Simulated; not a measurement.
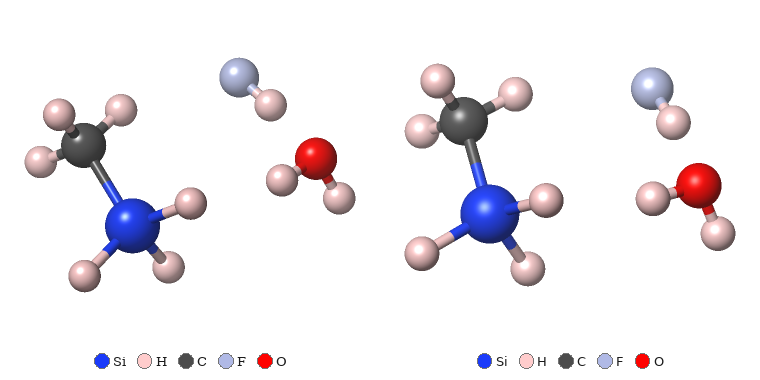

The same structure drawn twice, from different directions.

The computed structure is the end point of a PBE0-D4/def2-TZVP optimisation.

Identify the structure.

It has 13 atoms: 1 carbon, 9 hydrogen, 1 fluorine, 1 oxygen and 1 silicon (CH₉FOSi). Judged by distances it falls into 3 fragments: CH6Si, HF, H2O. The point group is C1. Coordination: 1 Si tetrahedral; 1 C tetrahedral; 1 O bent.

Cost: a run of the PBE0-D4/def2-TZVP calculation behind this (13 atoms in its input) took 73 s of wall time on 8 threads of Arm Neoverse N1. The host was shared, and the program was a development build.
